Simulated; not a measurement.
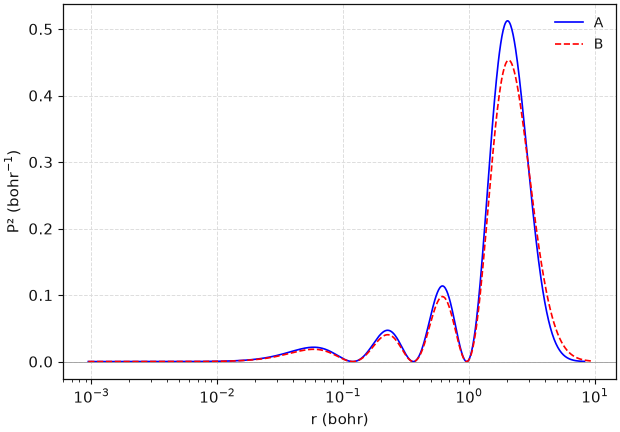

Two charge states of iodine were computed: I in [Kr] 4d10 5s2 5p5 (high spin); I⁻ in [Xe]. Level of theory: scalar-relativistic Kohn-Sham, PBEsol, spin-polarised, spherical densities, point nucleus. Computed with the in-house radial solver.

The plot shows P² of the 5p up orbital in both runs (large components where relativistic).

> Which curve belongs to which run?

A is I in [Kr] 4d10 5s2 5p5 (high spin) (⟨r⟩ = 2.46 bohr, eigenvalue −7.38 eV); B is I⁻ in [Xe] (⟨r⟩ = 2.70 bohr, eigenvalue −0.0690 eV). Fewer electrons screen less, so the orbital shrinks.

Run times: of two timed runs behind this, the shorter took 0.25 s of wall time and the longer 0.27 s, on one thread (processor not recorded).
